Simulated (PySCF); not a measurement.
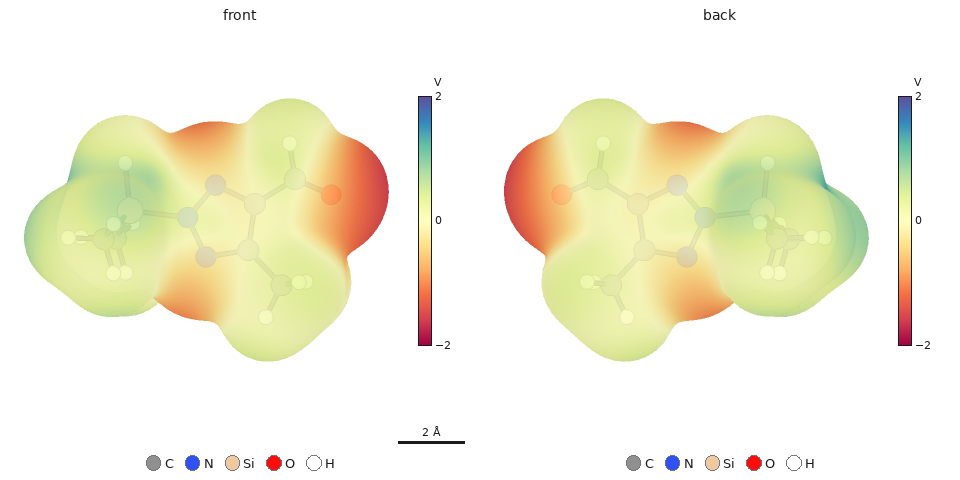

The picture shows: C₆H₁₁N₃OSi (SMILES Cc1nn([SiH](C)C)nc1C=O). The molecular electrostatic potential painted on the density surface at 0.001 e/bohr³, seen from the front and from behind; the colour scale runs from red (negative) to blue (positive).

Geometry: GFN2-xTB.

Method: PySCF 2.14.0, PBE0/pcSseg-1, SCF density, gas phase, non-relativistic.

| atom | x (Å) | y (Å) | z (Å) |
| --- | --- | --- | --- |
| C | 2.7972 | -0.8540 | 1.1524 |
| C | 1.6785 | -0.1891 | 0.4528 |
| N | 0.4070 | -0.5072 | 0.6015 |
| N | -0.2712 | 0.3154 | -0.1907 |
| Si | -2.0485 | 0.2420 | -0.3085 |
| C | -2.6963 | 0.5646 | 1.4442 |
| C | -2.4520 | -1.5079 | -0.9175 |
| N | 0.4807 | 1.1546 | -0.8511 |
| C | 1.7342 | 0.8826 | -0.4831 |
| C | 2.8809 | 1.6010 | -0.9958 |
| O | 4.0290 | 1.3868 | -0.6896 |
| H | 3.3516 | -0.1232 | 1.7392 |
| H | 3.4886 | -1.2757 | 0.4245 |
| H | 2.4176 | -1.6388 | 1.8005 |
| H | -2.3407 | 1.3035 | -1.2707 |
| H | -2.4030 | 1.5490 | 1.7984 |
| H | -3.7795 | 0.5079 | 1.4844 |
| H | -2.2969 | -0.1677 | 2.1415 |
| H | -3.5230 | -1.6670 | -0.9925 |
| H | -2.0209 | -1.6958 | -1.8970 |
| H | -2.0514 | -2.2537 | -0.2354 |
| H | 2.6076 | 2.3921 | -1.7187 |

**Describe the electrostatic potential map.**

The most negative region (about −1.5 V, or −35 kcal/mol for a unit charge) lies over O11, the most positive (about +1.3 V, or +30 kcal/mol for a unit charge) over Si5. O11 is a likely acceptor of a hydrogen bond.

Timing: the PBE0/pcSseg-1 NMR shielding run behind this (22 atoms in its input) needed 69 s (wall time) on one thread of Arm Neoverse V2, with a peak memory of 1.1 GiB. The host was shared with other jobs.
